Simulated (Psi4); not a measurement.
**P3H3 (SMILES [pH]1[pH][pH]1) at MP2.5/cc-pCVDZ (density fitting, density fitting for correlation)**

What is the energy difference between two shapes of P3H3 at MP2.5/cc-pCVDZ (density fitting, density fitting for correlation)? 

Program for the calculation: Psi4 1.11.

1 further run of the same task is left out (set aside as unsound or not needed).

### Step 1. Starting point

P3H3: 6 atoms, total charge 0, spin state singlet. As SMILES, `[pH]1[pH][pH]1`. Geometry: relaxed at GFN2-xTB.

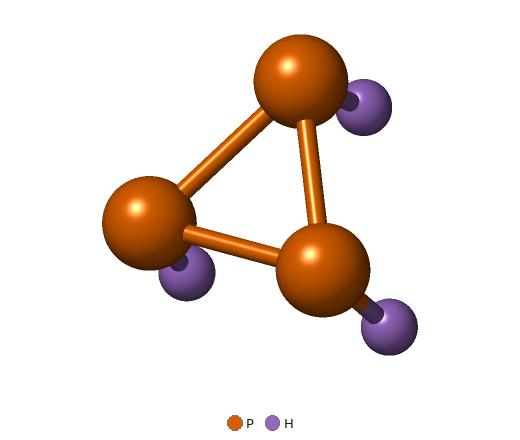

The structure, seen from a chosen angle (phosphorus orange, hydrogen purple).

### Step 2. A single-point energy at MP2.5/cc-pCVDZ (density fitting, density fitting for correlation)

Input file h3p3.py:

```python
import psi4

psi4.set_memory(1600000000)
psi4.set_num_threads(1)
psi4.core.set_output_file('psi4.out', False)

m = psi4.geometry("""
0 1
P
P 1 2.193903
P 1 2.19409 2 60.00494
H 1 1.400846 2 97.47584 3 94.32705
H 2 1.400923 1 97.4646 4 -0.02549
H 3 1.400548 1 97.4313 4 -0.00613
symmetry c1
""")

psi4.set_options({
    'basis': 'cc-pCVDZ',
    'mp_type': 'df',
})

result, w = psi4.energy('mp2.5', return_wfn=True)
print(f'mp2.5 energy: {result:.10f} Eh')
```

Command:

```sh
python h3p3.py
```

psi4.out:

```text
[...]
  Running in c1 symmetry.
[...]
  Nuclear repulsion =  197.727125082657750
[...]
  Multiplicity = 1
[...]
  Nalpha       = 24
  Nbeta        = 24
[...]
    Number of basis functions: 96
[...]
   @DF-RHF iter   1: -1023.91169410883970   -2.00135e-01   3.36720e-03 ADIIS/DIIS
[...]
   @DF-RHF iter  11: -1023.95381698674987   -4.43379e-12   3.46454e-09 DIIS
[...]
    Orbital Energies [Eh]
    ---------------------
    Doubly Occupied:
       1A    -79.963690     2A    -79.963671     3A    -79.963670
       4A     -7.506617     5A     -7.506411     6A     -7.506401
       7A     -5.400128     8A     -5.399700     9A     -5.399691
      10A     -5.398576    11A     -5.398568    12A     -5.398472
      13A     -5.398331    14A     -5.398272    15A     -5.398264
      16A     -0.985220    17A     -0.754687    18A     -0.754613
      19A     -0.591400    20A     -0.449743    21A     -0.449688
      22A     -0.426299    23A     -0.351777    24A     -0.351715
[...]
  @DF-RHF Final Energy: -1023.95381698674987
   => Energetics <=
    Nuclear Repulsion Energy =            197.7271250826577500
    One-Electron Energy =               -1811.1306788051319927
    Two-Electron Energy =                 589.4497367357244002
    Total Energy =                      -1023.9538169867498709
[...]
 Multipole Moments:
 ------------------------------------------------------------------------------------
     Multipole            Electronic (a.u.)      Nuclear  (a.u.)        Total (a.u.)
 ------------------------------------------------------------------------------------
 L = 1.  Multiply by 2.5417464519 to convert [e a0] to [Debye]
 Dipole X            :         -3.0764126            3.8927305            0.8163179
 Dipole Y            :          0.0007635           -0.0006472            0.0001163
 Dipole Z            :          0.0008873           -0.0008427            0.0000447
 Magnitude           :                                                    0.8163179
[...]
	DF-MP2 Total Energy (a.u.)         : -1024.93853889979232
[...]
	DF-MP3 Total Energy (a.u.)         : -1024.97917903351095
[...]
```

Standard output:

```text
mp2.5 energy: -1024.9588589667 Eh
```

Run time: 7.8 s. Hardware: 1 thread of AMD EPYC 7R43 (Zen 3), shared host; peak memory 0.33 GiB.

### Step 3. The distorted shape, same level

Input file h3p3.inp:

```
memory 1600 MB

molecule mol {
  0 1
  P     -0.851461    -0.879578    -0.522548
  P      1.260908    -0.612160    -0.309723
  P     -0.037059    -0.395041     1.312243
  H     -1.265673     0.227146    -1.035309
  H      1.234163     0.582966    -0.710657
  H     -0.317386     1.023561     1.200212
  symmetry c1
}

set basis cc-pCVDZ
set mp_type df

e_tot, wfn = energy("mp2.5", return_wfn=True)
```

Command:

```sh
psi4 h3p3.inp h3p3.out -n 1
```

h3p3.out:

```text
[...]
  Running in c1 symmetry.
[...]
  Nuclear repulsion =  206.771558186357083
[...]
  Multiplicity = 1
[...]
  Nalpha       = 24
  Nbeta        = 24
[...]
    Number of basis functions: 96
[...]
   @DF-RHF iter   1: -1023.86984464817829    2.80335e-01   3.41041e-03 ADIIS/DIIS
[...]
   @DF-RHF iter  12: -1023.91333587374572   -6.48015e-12   4.14216e-09 DIIS
[...]
    Orbital Energies [Eh]
    ---------------------
    Doubly Occupied:
       1A    -79.958586     2A    -79.947809     3A    -79.944167
       4A     -7.504113     5A     -7.497047     6A     -7.492959
       7A     -5.397884     8A     -5.396239     9A     -5.395702
      10A     -5.390851    11A     -5.389215    12A     -5.388566
      13A     -5.387149    14A     -5.385065    15A     -5.384910
      16A     -1.025085    17A     -0.785811    18A     -0.756323
      19A     -0.615461    20A     -0.479159    21A     -0.446686
      22A     -0.433578    23A     -0.356262    24A     -0.340546
[...]
  @DF-RHF Final Energy: -1023.91333587374572
   => Energetics <=
    Nuclear Repulsion Energy =            206.7715581863570833
    One-Electron Energy =               -1829.1714420557459562
    Two-Electron Energy =                 598.4865479956430363
    Total Energy =                      -1023.9133358737457229
[...]
 Multipole Moments:
 ------------------------------------------------------------------------------------
     Multipole            Electronic (a.u.)      Nuclear  (a.u.)        Total (a.u.)
 ------------------------------------------------------------------------------------
 L = 1.  Multiply by 2.5417464519 to convert [e a0] to [Debye]
 Dipole X            :          0.6272444           -0.6757863           -0.0485419
 Dipole Y            :         -2.5794555            3.4857705            0.9063149
 Dipole Z            :          0.7711152           -0.9610245           -0.1899092
 Magnitude           :                                                    0.9272694
[...]
	DF-MP2 Total Energy (a.u.)         : -1024.89655008719069
[...]
	DF-MP3 Total Energy (a.u.)         : -1024.93586479634064
[...]
```

It took 8.4 s on 1 thread of AMD EPYC 7R43 (Zen 3), shared host; peak memory 0.33 GiB.

### Step 4. What came out

At MP2.5/cc-pCVDZ (density fitting, density fitting for correlation):

| quantity | value |
| --- | --- |
| first shape: total energy | -1024.95886 Eh |
| first shape: HOMO energy (Hartree–Fock orbitals) | -9.57 eV |
| first shape: LUMO energy (Hartree–Fock orbitals) | 2.56 eV |
| first shape: HOMO–LUMO gap (Hartree–Fock orbitals) | 12.13 eV |
| first shape: correlation energy | -1005.0 mEh |
| distorted shape: total energy | -1024.91621 Eh |
| distorted shape: HOMO energy (Hartree–Fock orbitals) | -9.27 eV |
| distorted shape: LUMO energy (Hartree–Fock orbitals) | 2.64 eV |
| distorted shape: HOMO–LUMO gap (Hartree–Fock orbitals) | 11.90 eV |
| distorted shape: correlation energy | -1002.9 mEh |
| energy change with the atoms displaced | 1.161 eV |

What this shows: With the atoms displaced the energy rises by 1.16 eV (112 kJ/mol). The first shape isn't relaxed at this level, so the change isn't measured from a minimum.
